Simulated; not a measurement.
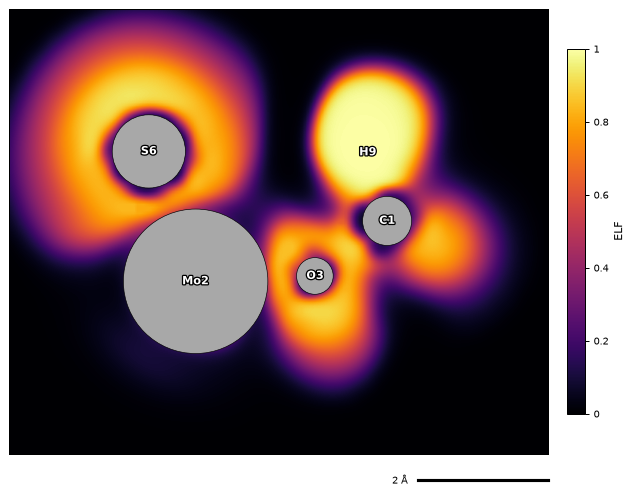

The picture shows: CH$_{4}$MoO$_{3}$S (SMILES C[O][Mo](=[O])([OH])=[S]). Electron localisation function on the plane of atoms O3, Mo2 and S6. Grey discs cover the atomic cores.

Geometry: PBE0-D4/def2-SVP; core potentials replace the inner electrons of Mo.

All numbers below come from an electronic-structure code, isolated molecule in a Gaussian basis; Kohn-Sham density functional theory, functional PBE0.

Input file:

```
crystal:
  periodic: [false, false, false]
  atoms:
    - symbol: C
      position_ang: [-1.096880, 3.263461, -0.201102]
    - symbol: Mo
      position_ang: [0.138684, 0.464823, -0.590234]
    - symbol: O
      position_ang: [-0.146583, 2.269717, -0.453250]
    - symbol: O
      position_ang: [1.101341, -0.051112, 0.672190]
    - symbol: O
      position_ang: [0.976456, 0.054960, -2.203245]
    - symbol: S
      position_ang: [-1.754130, -0.480770, -0.475509]
    - symbol: H
      position_ang: [-0.949115, 3.675894, 0.809911]
    - symbol: H
      position_ang: [-0.975326, 4.075306, -0.935731]
    - symbol: H
      position_ang: [-2.117912, 2.853111, -0.280906]
    - symbol: H
      position_ang: [0.510876, -0.208270, -3.006423]
basis:
  gaussian:
    orbitals: def2-SVPD
output: {forces: true, orbitals: {seedname: orbitals}}
hamiltonian:
  xc: {name: PBE0}
```

Command:

```sh
dft run input.yaml --threads 2 --pin off --max-ram 5220MiB --events-out events.jsonl --progress --plain --runs-dir runs
```

Q: What do the fields say about this system?

A:
- Atoms in the plane: C, Mo, O, S and H.
- C–O (1.40 Å): the ELF peaks at about 0.90 between the atoms: a polar covalent bond.
- Mo–S (2.12 Å): the ELF peaks at about 0.75 in the valence shell of S, 0.8 Å from its nucleus, and is about 0.50 at the midpoint.
- Mo–O (1.83 Å): the ELF peaks at about 0.80 in the valence shell of O, 0.5 Å from its nucleus, and drops to about 0.25 between the two atoms.
- C–H (1.10 Å): the ELF climbs to about 1 towards the hydrogen, as it does in any bond to H; a covalent bond by its length.

The run behind this (10 atoms in its input) needed 4.8 s (wall time) on 2 threads of Intel Xeon 6975P-C (Granite Rapids). The host was shared with other jobs. The program was a development build.
